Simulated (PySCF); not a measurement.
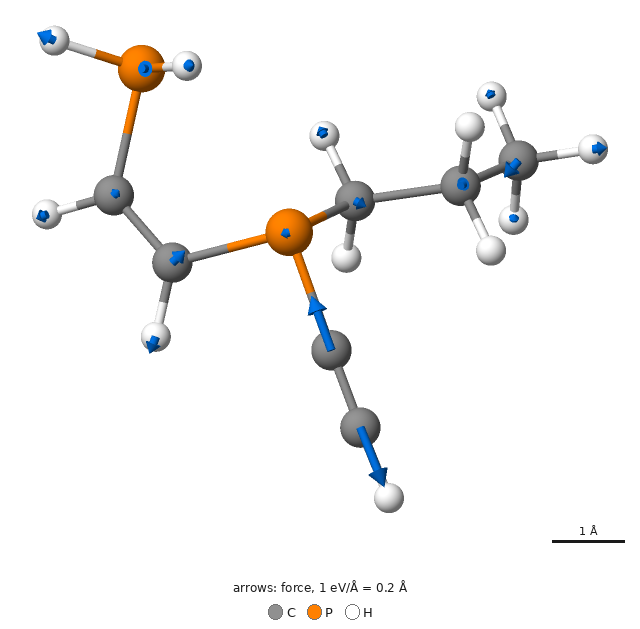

Starting geometry of C$_{7}$H$_{12}$P$_{2}$ with the computed forces as blue arrows. Style: ball-and-stick. Shown at a tilt.

The start comes from GFN2-xTB. Its atoms were then displaced at random by about 0.01 Å.

These are results of PBE0-D3(BJ)/def2-SVP geometry optimisation, gas phase (PySCF), not measurements. 

Question: What follows when this structure is relaxed?

Answer: It isn't relaxed: the largest force vector, on a C atom, is 4.57 eV/Å. The final displacements have little in common with the starting forces (cosine between the two patterns 0.14). The largest move after the best rigid fit is that of an H atom, 0.24 Å. By element the largest moves are H 0.24 Å, P 0.15 Å, C 0.11 Å. Among the contacts that change: P–P 3.311 → 3.439 Å, H–P 1.370 → 1.429 Å, C–C 1.178 → 1.217 Å, H–P 1.398 → 1.432 Å. Among the angles between lasting bonds that change: C–C–H 122.6° → 119.4°, C–C–H 176.3° → 179.4°, C–P–C 97.2° → 100.1°. After 8 geometry steps the energy has fallen by 0.294 eV. Cost: 2.6 min on 1 thread of AMD EPYC 7R43 64-Core Processor (shared host).
